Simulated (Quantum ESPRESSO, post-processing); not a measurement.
# Si/GaAs(110) interfaces, stepped through the in-plane cubic lattice constant, part 7 of 11

Aim: how the results for Si/GaAs(110) interfaces change with the in-plane cubic lattice constant.

Quantum ESPRESSO 7.5; plane-wave DFT, LDA, GBRV ultrasoft pseudopotentials.

So far. Step 11 (Variable-cell relaxation, 5.384 Å):  The last row is no step: it is a fresh SCF in the final cell with a new plane-wave basis, -0 meV from the row before.

## 13. Relaxing cell and ions, 5.384 Å

System of this step: GaAs, held at a = 5.384 Å in the (110) plane. The structure is orthorhombic, space group Imm2 (No. 44). The conventional cell has a = 3.807 Å, b = 4.112 Å, c = 5.384 Å, α = 90.00°, β = 90.00°, γ = 90.00°. Nearest to Ga lie 4 As at 2.33 to 2.46 Å. Nearest to As lie 4 Ga at 2.33 to 2.46 Å. Farther neighbours are not listed.

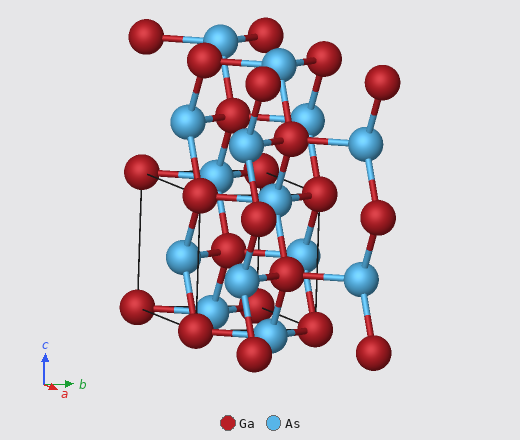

The cell of this step (gallium red, arsenic blue). 2×1×2 cells are drawn. Some periodic images of atoms are drawn too.

The input, m1.relax.in:

```
&control
  prefix = 'm1.relax'
  outdir = './out'
  pseudo_dir = './pseudo'
  nstep = 70
  forc_conv_thr = 0.0004
  calculation = 'vc-relax'
/
&system
  ibrav = 0
  nat = 4
  ntyp = 2
  ecutwfc = 48
  ecutrho = 240
  occupations = 'smearing'
  smearing = 'fd'
  degauss = 0.002
/
&electrons
  conv_thr = 1e-09
  mixing_beta = 0.4
  electron_maxstep = 120
/
&ions
/
&cell
  cell_dofree = 'z'
  press_conv_thr = 0.4
/
ATOMIC_SPECIES
  Ga  69.7230  ga_lda_v1.4.uspp.F.UPF
  As  74.9216  as_lda_v1.uspp.F.UPF
CELL_PARAMETERS angstrom
  5.38400000000000 0.00000000000000 0.00000000000000
  0.00000000000000 3.80706290990837 0.00000000000000
  0.00000000000000 0.00000000000000 4.11162794270104
ATOMIC_POSITIONS crystal
  Ga  0.000000000000 0.000000000000 0.000000000000
  As  0.250000000000 0.500000000000 0.000000000000
  Ga  0.500000000000 0.500000000000 0.500000000000
  As  0.750000000000 0.000000000000 0.500000000000
K_POINTS automatic
  3 4 4 0 0 0
```

Command:

```sh
$ OMP_NUM_THREADS=1 mpirun -n 4 pw.x -nk 2 -in m1.relax.in > m1.relax.out
```

The log of the run:

```text
[banner, memory and clock lines left out]
Program PWSCF v.7.5 starts
[...]
Message from routine setup:
[...]
number of electrons       =        48.00
     number of Kohn-Sham states=           29
     kinetic-energy cutoff     =      48.0000  Ry
     charge density cutoff     =     240.0000  Ry
[...]
number of k points=    18  Fermi-Dirac smearing, width (Ry)=  0.0020
[...]
Dense  grid:    35731 G-vectors     FFT dimensions: (  54,  36,  40)
[...]
Starting wfcs are   32 randomized atomic wfcs
[...]
estimated scf accuracy    <      13.43709900 Ry
[...]
estimated scf accuracy    <       1.64001318 Ry
[...]
estimated scf accuracy    <       0.16971510 Ry
[...]
estimated scf accuracy    <       0.00465272 Ry
[...]
estimated scf accuracy    <       0.00115527 Ry
[...]
estimated scf accuracy    <       0.00003497 Ry
[...]
estimated scf accuracy    <       0.00000049 Ry
[...]
estimated scf accuracy    <       0.00000019 Ry
[...]
estimated scf accuracy    <       0.00000019 Ry
[...]
estimated scf accuracy    <          2.9E-09 Ry
[...]
the Fermi energy is     8.2733 ev
!    total energy              =    -909.63004577 Ry
     estimated scf accuracy    <          2.1E-10 Ry
     smearing contrib. (-TS)   =      -0.00000003 Ry
     internal energy E=F+TS    =    -909.63004574 Ry
[...]
one-electron contribution =    -800.59799811 Ry
     hartree contribution      =     416.91063310 Ry
     xc contribution           =    -157.94257682 Ry
     ewald contribution        =    -368.00010390 Ry
     convergence has been achieved in  11 iterations
[...]
Total force =     0.058976     Total SCF correction =     0.000063
[...]
estimated scf accuracy    <       0.00005626 Ry
[...]
estimated scf accuracy    <       0.00001496 Ry
[...]
estimated scf accuracy    <       0.00000060 Ry
[...]
estimated scf accuracy    <       0.00000006 Ry
[...]
estimated scf accuracy    <          4.0E-09 Ry
[...]
the Fermi energy is     8.3635 ev
!    total energy              =    -909.63310088 Ry
     estimated scf accuracy    <          7.6E-10 Ry
     smearing contrib. (-TS)   =      -0.00000027 Ry
     internal energy E=F+TS    =    -909.63310062 Ry
[...]
one-electron contribution =    -799.21478563 Ry
     hartree contribution      =     416.34011268 Ry
     xc contribution           =    -157.95009370 Ry
     ewald contribution        =    -368.80833397 Ry
     convergence has been achieved in   6 iterations
[...]
Total force =     0.030124     Total SCF correction =     0.000268
[...]
estimated scf accuracy    <       0.00005650 Ry
[...]
estimated scf accuracy    <       0.00001493 Ry
[...]
estimated scf accuracy    <       0.00000060 Ry
[...]
estimated scf accuracy    <       0.00000003 Ry
[...]
estimated scf accuracy    <          4.2E-09 Ry
[...]
estimated scf accuracy    <          7.9E-10 Ry
[...]
the Fermi energy is     8.4457 ev
!    total energy              =    -909.63408779 Ry
     estimated scf accuracy    <          2.9E-11 Ry
     smearing contrib. (-TS)   =      -0.00000431 Ry
     internal energy E=F+TS    =    -909.63408349 Ry
[...]
one-electron contribution =    -798.03650921 Ry
     hartree contribution      =     415.85071002 Ry
     xc contribution           =    -157.95705628 Ry
     ewald contribution        =    -369.49122802 Ry
     convergence has been achieved in   7 iterations
[...]
Total force =     0.000432     Total SCF correction =     0.000058
[...]
estimated scf accuracy    <       0.00000030 Ry
[...]
estimated scf accuracy    <       0.00000005 Ry
[...]
estimated scf accuracy    <          3.7E-09 Ry
[...]
estimated scf accuracy    <          7.9E-10 Ry
[...]
estimated scf accuracy    <          6.6E-11 Ry
[...]
the Fermi energy is     8.4306 ev
!    total energy              =    -909.63410340 Ry
     estimated scf accuracy    <          6.1E-12 Ry
     smearing contrib. (-TS)   =      -0.00000466 Ry
     internal energy E=F+TS    =    -909.63409875 Ry
[...]
one-electron contribution =    -798.23122629 Ry
     hartree contribution      =     415.92859286 Ry
     xc contribution           =    -157.95457460 Ry
     ewald contribution        =    -369.37689071 Ry
     convergence has been achieved in   6 iterations
[...]
Total force =     0.001048     Total SCF correction =     0.000023
[...]
estimated scf accuracy    <       0.00000074 Ry
[...]
estimated scf accuracy    <       0.00000011 Ry
[...]
estimated scf accuracy    <          9.1E-09 Ry
[...]
estimated scf accuracy    <          1.8E-09 Ry
[...]
estimated scf accuracy    <          1.0E-10 Ry
[...]
estimated scf accuracy    <          1.0E-11 Ry
[...]
the Fermi energy is     8.4084 ev
!    total energy              =    -909.63412114 Ry
     estimated scf accuracy    <          7.2E-13 Ry
     smearing contrib. (-TS)   =      -0.00000596 Ry
     internal energy E=F+TS    =    -909.63411518 Ry
[...]
one-electron contribution =    -798.51399192 Ry
     hartree contribution      =     416.04084741 Ry
     xc contribution           =    -157.95065053 Ry
     ewald contribution        =    -369.21032014 Ry
     convergence has been achieved in   7 iterations
[...]
Total force =     0.000879     Total SCF correction =     0.000006
[...]
estimated scf accuracy    <       0.00000065 Ry
[...]
estimated scf accuracy    <       0.00000010 Ry
[...]
estimated scf accuracy    <          8.8E-09 Ry
[...]
estimated scf accuracy    <          1.8E-09 Ry
[...]
estimated scf accuracy    <          8.7E-11 Ry
[...]
the Fermi energy is     8.3890 ev
!    total energy              =    -909.63412636 Ry
     estimated scf accuracy    <          7.9E-12 Ry
     smearing contrib. (-TS)   =      -0.00000788 Ry
     internal energy E=F+TS    =    -909.63411849 Ry
[...]
one-electron contribution =    -798.75760246 Ry
     hartree contribution      =     416.13712453 Ry
     xc contribution           =    -157.94709467 Ry
     ewald contribution        =    -369.06654589 Ry
     convergence has been achieved in   6 iterations
[...]
Total force =     0.000139     Total SCF correction =     0.000019
[...]
number of electrons       =        48.00
     number of Kohn-Sham states=           29
     kinetic-energy cutoff     =      48.0000  Ry
     charge density cutoff     =     240.0000  Ry
[...]
number of k points=    18  Fermi-Dirac smearing, width (Ry)=  0.0020
[...]
Dense  grid:    35463 G-vectors     FFT dimensions: (  54,  36,  40)
[...]
Starting wfcs are   32 randomized atomic wfcs
[...]
estimated scf accuracy    <      14.57581306 Ry
[...]
estimated scf accuracy    <       2.03398182 Ry
[...]
estimated scf accuracy    <       0.22079405 Ry
[...]
estimated scf accuracy    <       0.00254792 Ry
[...]
estimated scf accuracy    <       0.00104786 Ry
[...]
estimated scf accuracy    <       0.00021555 Ry
[...]
estimated scf accuracy    <       0.00000171 Ry
[...]
estimated scf accuracy    <       0.00000289 Ry
[...]
estimated scf accuracy    <       0.00000151 Ry
[...]
estimated scf accuracy    <       0.00000004 Ry
[...]
estimated scf accuracy    <          3.5E-09 Ry
[...]
estimated scf accuracy    <          2.2E-10 Ry
[...]
the Fermi energy is     8.3890 ev
!    total energy              =    -909.63405688 Ry
     estimated scf accuracy    <          4.8E-12 Ry
     smearing contrib. (-TS)   =      -0.00000788 Ry
     internal energy E=F+TS    =    -909.63404900 Ry
[...]
one-electron contribution =    -798.75756850 Ry
     hartree contribution      =     416.13719806 Ry
     xc contribution           =    -157.94713267 Ry
     ewald contribution        =    -369.06654589 Ry
     convergence has been achieved in  13 iterations
[...]
Total force =     0.000157     Total SCF correction =     0.000014
[...]
```

It took 57 s on 4 MPI ranks of Arm Neoverse V1, shared host; peak memory 0.36 GiB; 3.8 min of CPU time.

Step by step:

| step | energy less that of the first step (eV) | largest force (eV/Å) | volume (Å³) |
| --- | --- | --- | --- |
| 1 | 0.0000 | 0.7582 | 84.28 |
| 2 | -0.0416 | 0.3873 | 83.84 |
| 3 | -0.0550 | 0.0056 | 83.47 |
| 4 | -0.0552 | 0.0135 | 83.55 |
| 5 | -0.0554 | 0.0113 | 83.66 |
| 6 | -0.0555 | 0.0018 | 83.76 |
| 7 | -0.0546 | 0.0020 | 83.76 |

| cell as run | before | after | change |
| --- | --- | --- | --- |
| a (Å) | 5.384 | 5.384 | +0.0 % |
| b (Å) | 3.807 | 3.807 | +0.0 % |
| c (Å) | 4.112 | 4.086 | -0.6 % |
| volume (Å³/atom) | 21.07 | 20.94 | -0.6 % |

The atoms that moved most (Å, as changes of fractional coordinates times the final cell):

| atom | dx | dy | dz | length |
| --- | --- | --- | --- | --- |
| Ga3 | -0.033 | 0.000 | 0.000 | 0.033 |
| As4 | 0.033 | 0.000 | 0.000 | 0.033 |
| As2 | 0.033 | 0.000 | 0.000 | 0.033 |
| Ga1 | -0.033 | 0.000 | 0.000 | 0.033 |

The relaxed structure:

```xyz
4
Lattice="5.3840 0.0000 0.0000 0.0000 3.8071 0.0000 0.0000 0.0000 4.0865" Properties=species:S:1:pos:R:3 pbc="T T T"
Ga   -0.0332    0.0000    0.0000
As    1.3792    1.9035    0.0000
Ga    2.6588    1.9035    2.0432
As    4.0712    0.0000    2.0432
```

 The last row is no step: it is a fresh SCF in the final cell with a new plane-wave basis, +1 meV from the row before.

Numbers from this step:

- free energy: -12376.2018 eV
- energy at zero smearing: -12376.2018 eV
- Fermi energy: 8.389 eV

## 14. SCF with pw.x, 5.384 Å

The input, m1.bulk.in:

```
&control
  prefix = 'm1.bulk'
  outdir = './out'
  pseudo_dir = './pseudo'
  calculation = 'scf'
  tprnfor = .true.
/
&system
  ibrav = 0
  nat = 4
  ntyp = 2
  ecutwfc = 40
  ecutrho = 200
  occupations = 'smearing'
  smearing = 'fd'
  degauss = 0.002
  nbnd = 28
/
&electrons
  conv_thr = 1e-09
  mixing_beta = 0.4
  electron_maxstep = 120
/
ATOMIC_SPECIES
  Ga  69.7230  ga_lda_v1.4.uspp.F.UPF
  As  74.9216  as_lda_v1.uspp.F.UPF
CELL_PARAMETERS angstrom
  5.38400000000000 0.00000000000000 0.00000000000000
  0.00000000000000 3.80706291000000 0.00000000000000
  0.00000000000000 0.00000000000000 4.08645401800000
ATOMIC_POSITIONS crystal
  Ga  -0.006164248600 0.000000000000 0.000000000000
  As  0.256164342500 0.500000000000 0.000000000000
  Ga  0.493835537800 0.500000000000 0.500000000000
  As  0.756164368300 0.000000000000 0.500000000000
K_POINTS automatic
  6 8 8 0 0 0
```

Command:

```sh
$ OMP_NUM_THREADS=1 mpirun -n 4 pw.x -nk 4 -in m1.bulk.in > m1.bulk.out
```

The log of the run:

```text
[banner, memory and clock lines left out]
Program PWSCF v.7.5 starts
[...]
Message from routine setup:
[...]
number of electrons       =        48.00
     number of Kohn-Sham states=           28
     kinetic-energy cutoff     =      40.0000  Ry
     charge density cutoff     =     200.0000  Ry
[...]
number of k points=   100  Fermi-Dirac smearing, width (Ry)=  0.0020
[...]
Dense  grid:    26967 G-vectors     FFT dimensions: (  45,  36,  36)
[...]
Starting wfcs are   32 randomized atomic wfcs
[...]
estimated scf accuracy    <      13.21984998 Ry
[...]
estimated scf accuracy    <       1.58792854 Ry
[...]
estimated scf accuracy    <       0.15908686 Ry
[...]
estimated scf accuracy    <       0.00917780 Ry
[...]
estimated scf accuracy    <       0.00024479 Ry
[...]
estimated scf accuracy    <       0.00004324 Ry
[...]
estimated scf accuracy    <       0.00000178 Ry
[...]
estimated scf accuracy    <       0.00000247 Ry
[...]
estimated scf accuracy    <       0.00000004 Ry
[...]
estimated scf accuracy    <          2.1E-09 Ry
[...]
the Fermi energy is     8.3794 ev
!    total energy              =    -909.63769745 Ry
     estimated scf accuracy    <          8.2E-10 Ry
     smearing contrib. (-TS)   =      -0.00000097 Ry
     internal energy E=F+TS    =    -909.63769647 Ry
[...]
one-electron contribution =    -798.76566132 Ry
     hartree contribution      =     416.13897924 Ry
     xc contribution           =    -157.94446848 Ry
     ewald contribution        =    -369.06654591 Ry
     convergence has been achieved in  11 iterations
[...]
Total force =     0.001066     Total SCF correction =     0.000088
[...]
```

Wall time 37 s (4 MPI ranks); peak memory 0.41 GiB; 2.4 min of CPU time.

Numbers from this step:

```
free energy                          : -12376.2514 eV
Fermi energy                         : 8.379 eV
valence top, on the run's zero       : 8.244 eV
conduction bottom, on the run's zero : 8.517 eV
gap by band count                    : 0.2737 eV
```

## 15. Self-consistent run, 5.384 Å

System of this step: Si/GaAs(110) superlattice, 6 + 6 layers, a = 5.384 Å in the plane. The cell holds 24 atoms: 12 Si, 6 Ga and 6 As. Its edges and angles: a = 5.384 Å, b = 3.807 Å, c = 23.782 Å, α = 90.0°, β = 90.0°, γ = 90.0°. The structure's axis is c.

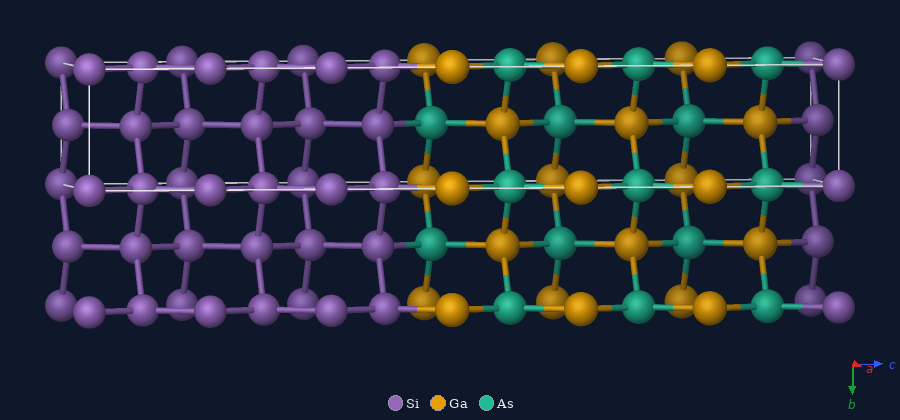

The cell of this step (silicon purple, gallium orange, arsenic teal). 1×2×1 cells are drawn. Some periodic images of atoms are drawn too.

The input, m1.scf.in:

```
&control
  prefix = 'm1.scf'
  outdir = './out'
  pseudo_dir = './pseudo'
  calculation = 'scf'
  tprnfor = .true.
/
&system
  ibrav = 0
  nat = 24
  ntyp = 3
  ecutwfc = 40
  ecutrho = 200
  occupations = 'smearing'
  smearing = 'fd'
  degauss = 0.002
/
&electrons
  conv_thr = 1e-08
  mixing_beta = 0.4
  electron_maxstep = 160
  mixing_mode = 'TF'
  mixing_ndim = 12
/
ATOMIC_SPECIES
  Si  28.0850  si_lda_v1.uspp.F.UPF
  Ga  69.7230  ga_lda_v1.4.uspp.F.UPF
  As  74.9216  as_lda_v1.uspp.F.UPF
CELL_PARAMETERS angstrom
  5.38400000000000 0.00000000000000 0.00000000000000
  0.00000000000000 3.80706291000000 0.00000000000000
  0.00000000000000 0.00000000000000 23.78248804500000
ATOMIC_POSITIONS crystal
  Si  -0.000566244600 0.000000000000 0.000000000000
  Si  0.250566247200 0.500000000000 0.000000000000
  Si  0.499433753700 0.500000000000 0.080753577795
  Si  0.750566243700 0.000000000000 0.080753577795
  Si  -0.000566244600 0.000000000000 0.161507155590
  Si  0.250566247200 0.500000000000 0.161507155590
  Si  0.499433753700 0.500000000000 0.242260733385
  Si  0.750566243700 0.000000000000 0.242260733385
  Si  -0.000566244600 0.000000000000 0.323014311180
  Si  0.250566247200 0.500000000000 0.323014311180
  Si  0.499433753700 0.500000000000 0.403767888975
  Si  0.750566243700 0.000000000000 0.403767888975
  Ga  -0.006164248600 0.000000000000 0.484521466770
  As  0.256164342500 0.500000000000 0.484521466770
  Ga  0.493835537800 0.500000000000 0.570434555642
  As  0.756164368300 0.000000000000 0.570434555642
  Ga  -0.006164248600 0.000000000000 0.656347644513
  As  0.256164342500 0.500000000000 0.656347644513
  Ga  0.493835537800 0.500000000000 0.742260733385
  As  0.756164368300 0.000000000000 0.742260733385
  Ga  -0.006164248600 0.000000000000 0.828173822257
  As  0.256164342500 0.500000000000 0.828173822257
  Ga  0.493835537800 0.500000000000 0.914086911128
  As  0.756164368300 0.000000000000 0.914086911128
K_POINTS automatic
  4 6 1 0 0 0
```

Command:

```sh
$ OMP_NUM_THREADS=1 mpirun -n 4 pw.x -nk 2 -in m1.scf.in > m1.scf.out
```

The log of the run:

```text
[banner, memory and clock lines left out]
Program PWSCF v.7.5 starts
[...]
Message from routine setup:
[...]
number of electrons       =       192.00
     number of Kohn-Sham states=          115
     kinetic-energy cutoff     =      40.0000  Ry
     charge density cutoff     =     200.0000  Ry
[...]
number of k points=    12  Fermi-Dirac smearing, width (Ry)=  0.0020
[...]
Dense  grid:   157163 G-vectors     FFT dimensions: (  45,  36, 216)
[...]
Starting wfcs are  144 randomized atomic wfcs
[...]
negative rho (up, down):  3.982E-02 0.000E+00
[...]
estimated scf accuracy    <    2076.19117710 Ry
[...]
negative rho (up, down):  8.262E-01 0.000E+00
[...]
estimated scf accuracy    <    1581.96106599 Ry
[...]
negative rho (up, down):  3.101E-02 0.000E+00
[...]
estimated scf accuracy    <     215.13778636 Ry
[...]
negative rho (up, down):  2.343E-02 0.000E+00
[...]
estimated scf accuracy    <      13.39189508 Ry
[...]
negative rho (up, down):  2.122E-01 0.000E+00
[...]
estimated scf accuracy    <      51.84968657 Ry
[...]
negative rho (up, down):  3.463E-02 0.000E+00
[...]
estimated scf accuracy    <       5.44717677 Ry
[...]
negative rho (up, down):  4.410E-05 0.000E+00
[...]
estimated scf accuracy    <       0.80943591 Ry
[...]
estimated scf accuracy    <       0.07213889 Ry
[...]
estimated scf accuracy    <       0.03234893 Ry
[...]
estimated scf accuracy    <       0.01666532 Ry
[...]
estimated scf accuracy    <       0.00952511 Ry
[...]
estimated scf accuracy    <       0.00476075 Ry
[...]
estimated scf accuracy    <       0.00206568 Ry
[...]
estimated scf accuracy    <       0.00137931 Ry
[...]
estimated scf accuracy    <       0.00028106 Ry
[...]
estimated scf accuracy    <       0.00003884 Ry
[...]
estimated scf accuracy    <       0.00000471 Ry
[...]
estimated scf accuracy    <       0.00001214 Ry
[...]
estimated scf accuracy    <       0.00000208 Ry
[...]
estimated scf accuracy    <       0.00000059 Ry
[...]
estimated scf accuracy    <       0.00000031 Ry
[...]
estimated scf accuracy    <       0.00000013 Ry
[...]
estimated scf accuracy    <       0.00000003 Ry
[...]
estimated scf accuracy    <       0.00000001 Ry
[...]
the Fermi energy is     7.4720 ev
!    total energy              =   -2844.44029509 Ry
     estimated scf accuracy    <          1.8E-09 Ry
     smearing contrib. (-TS)   =      -0.00001140 Ry
     internal energy E=F+TS    =   -2844.44028369 Ry
[...]
one-electron contribution =   -5067.92473648 Ry
     hartree contribution      =    2603.63485379 Ry
     xc contribution           =    -525.67139052 Ry
     ewald contribution        =     145.52098952 Ry
     convergence has been achieved in  25 iterations
[...]
Total force =     0.056785     Total SCF correction =     0.000178
[...]
```

It took 8.1 min on 4 MPI ranks; peak memory 1.4 GiB; 32 min of CPU time.

Read from the output:

* free energy: -38700.5818 eV
* energy at zero smearing: -38700.5817 eV
* Fermi energy: 7.472 eV

## 16. The line-up

Read from the output:

- mean potential in the stack, first crystal: 2.167 eV
- valence top over the bulk's mean potential, first crystal: 4.941 eV
- conduction bottom over the bulk's mean potential, first crystal: 5.324 eV
- slope of the running mean in the stack, first crystal: -0.001401 eV/Å
- period along the stack, first crystal: 3.841 Å
- mean potential in the stack, second crystal: 9.421 eV
- valence top over the bulk's mean potential, second crystal: -2.011 eV
- conduction bottom over the bulk's mean potential, second crystal: -1.738 eV
- slope of the running mean in the stack, second crystal: 0.002261 eV/Å
- period along the stack, second crystal: 4.086 Å

(Part 7 of 11 ends here.)

[Logs are printed without paths, hosts, clocks, repeated set-up lines and the standing remarks that a program may print on its own settings, such as how far it seeks lower states.]

[Hosts, paths, dates, database ids (printed as entryN), source tags and the programs' standing remarks are cut or masked in the printed files.]

[Maps of the electrostatic potential energy from the unnamed code leave out the sawtooth potential of an applied field or a dipole correction, so their vacuum need not be flat; planar profiles and work functions include it.]
